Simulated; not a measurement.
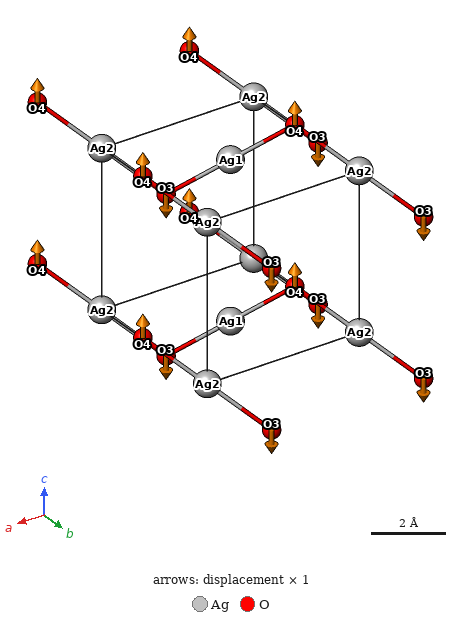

This is a relaxation of a crystal of AgO (a generated structure, set up in Cmme) (coarse preliminary run). The starting structure is drawn; orange arrows show the displacements (the part carried along by the change of the cell is left out), at their true length.

The picture is a ball-and-stick view of the cell of the calculation, seen from a free direction.

Theory: DFT PBE, scalar-relativistic, plane waves, PAW.

The input:
```yaml
crystal:
  lattice:
    - [3.56400758, -3.56400758, 0.0]
    - [3.56400758, 3.56400758, 0.0]
    - [0.0, 0.0, 5.04026785]
  atoms:
    - { symbol: Ag, position: [0.5, 0.5, 0.0], spin: 1.0 }
    - { symbol: Ag, position: [0.0, 0.0, 0.0], spin: 1.0 }
    - { symbol: O, position: [0.75, 0.25, 0.75] }
    - { symbol: O, position: [0.25, 0.75, 0.25] }
basis:
  ecutwfc: 420
kpoints:
  mp_grid: { grid: [4, 4, 4] }
hamiltonian:
  xc: pbe
scf:
  occupations: { method: gaussian, width: 0.1 }
  lower_state_search: "off"
output:
  forces: true
  stress: true
  eigenvalues: true
  populations: true
magnetization:
  spin_polarized: true
relax:
  adjacent_minimum: "off"
  f_tol: 0.04
  max_steps: 70
  cell: { stress_tol: 0.4 }
```

Run as
```bash
dft run input.yaml --threads 1 --pin off --max-ram 2048MiB --backend cpu --events-out ev --progress --plain --runs-dir out
```

Which element moves most?

Oxygen: up to 0.76 Å, against 0.00 Å for silver.

Describe the change and its energy.

Over 22 accepted moves (24 points after the start) the energy falls by 527 meV per atom. The largest force component goes from 1.6 to 0.0016 eV/Å. Pressure: −6.23 GPa at the start and −0.23 GPa at the end. The line search rejected the trial step at point 18 of the run. The SCF was repeated once at an unchanged geometry on a basis and grid sized afresh for the cell, which shifted the energy by 3.5 meV per atom at most. The largest moves relative to the cell, 0.76 Å, are those of O3 and O4. O4 goes along +c. Ag stays in place. The volume changes by −46.2 %, with a = b 5.040 → 4.794 Å (−4.9 %), c 5.040 → 3.051 Å (−39.5 %), γ 90.0° → 79.4°. Among the contacts that change: Ag1–O3 4.179 → 2.161 Å, Ag1–O3 (another image) 2.183 → 2.161 Å. New bonds form: Ag1–O3 (4.18 → 2.16 Å), Ag1–O4 (4.18 → 2.16 Å), Ag2–O3 (4.18 → 2.16 Å), Ag2–O4 (4.18 → 2.16 Å). Bond angles that change, for instance: Ag1–O4–Ag2 109.5° → 90.2°. The space group (tolerance 0.01 Å) goes from Cmme (No. 67) to P4/mmm (No. 123). The program noted that the starting moments weren't kept. The run may lie on a higher electronic state than the lowest, so the end point isn't shown to be the ground-state structure.

Run time: the PBE cell relaxation behind this (4 atoms in its input) took 4.9 min (wall time) on one thread of Intel Xeon Platinum 8259CL (Skylake/Cascade Lake), with a peak memory of 0.53 GiB. The host was shared with other jobs. The program was a development build.
